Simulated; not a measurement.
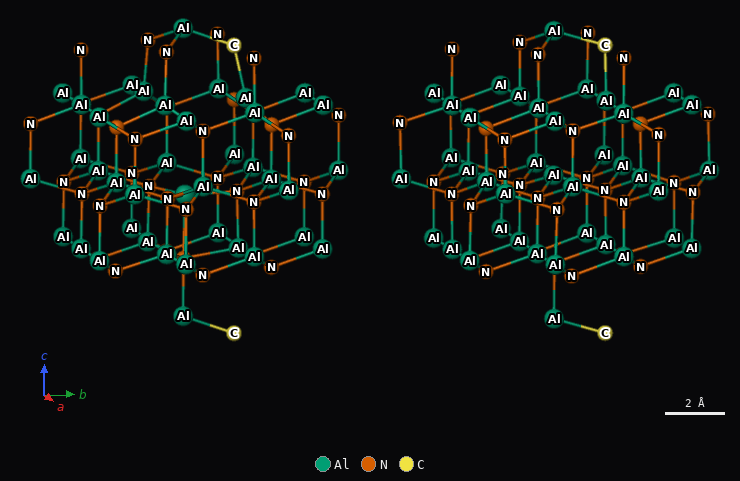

Two geometries of a defect cell of composition Al48N46C (cell charge +2), drawn at one scale. One is the start of a relaxation, the other its converged end. The picture is a ball-and-stick view of the atoms within 5.8 Å of the atom that moves most (axes of the cell of the calculation (origin shifted)), seen from a free direction.

Level of theory: DFT, PBEsol, PAW, plane waves. Settings: plane-wave cutoff 420 eV; k-point mesh 1 × 1 × 1; mesh shifted by (0.25, 0.25, 0.25); collinear spin; atoms relaxed in a fixed cell; force threshold 0.03 eV/Å; at most 80 steps.

Q: Which one is relaxed?

A: The left one is the relaxed one. An Al atom moves most: 0.66 Å along −c. Largest moves by element: Al 0.66 Å, N 0.17 Å, C 0.04 Å. The cell stays as it was. Near-neighbour distances that change, for instance: Al–N 3.031 → 2.203 Å, Al–N 1.951 → 1.821 Å, Al–N 1.906 → 1.823 Å, Al–N 1.881 → 1.959 Å. New bonds form: Al–N (3.03 → 2.20 Å). Among the angles between lasting bonds that change: Al–N–Al 107.7° → 89.1°, Al–N–Al 108.0° → 89.6°, Al–N–Al 105.7° → 89.1°. After 7 geometry steps the energy has fallen by 2.804 eV per cell of the calculation. The largest force component goes from 1.5 to 0.024 eV/Å. The program noted that the starting moments weren't kept.

Limits of the set-up: the cell is charged, on a uniform background, and energies carry no finite-size correction.

The PBEsol relaxation behind this (95 atoms in its input) took 2.9 min on 7 threads of Arm Neoverse V2. The host was shared, and the program was a development build.
